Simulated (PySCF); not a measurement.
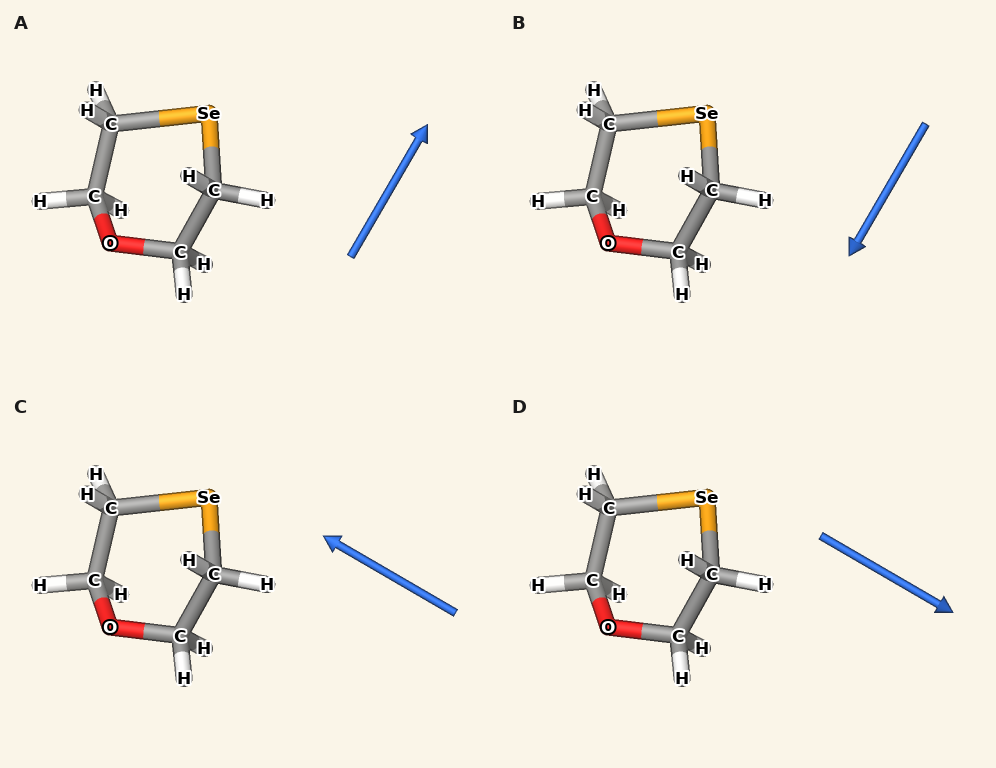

The same molecule four times, each with an arrow. Computed geometry: GFN2-xTB optimisation. No frequency run is at hand to confirm it as a minimum. Properties computed with PBE0/def2-SVPD, gas phase (PySCF 2.14.0).

**Which arrow points along the dipole moment, from the negative to the positive end?**

B. The dipole moment is 0.39 D.

The geometry is semi-empirical. Around Se such bond lengths and angles can be off by a tenth of an ångström or more and by several degrees, and values that hang on the shape move with them.

The TDDFT PBE0/def2-SVPD run behind this (14 atoms in its input) took 29 s of wall time on one thread of AMD EPYC 7R13, with a peak memory of 0.85 GiB. The host was shared with other jobs.
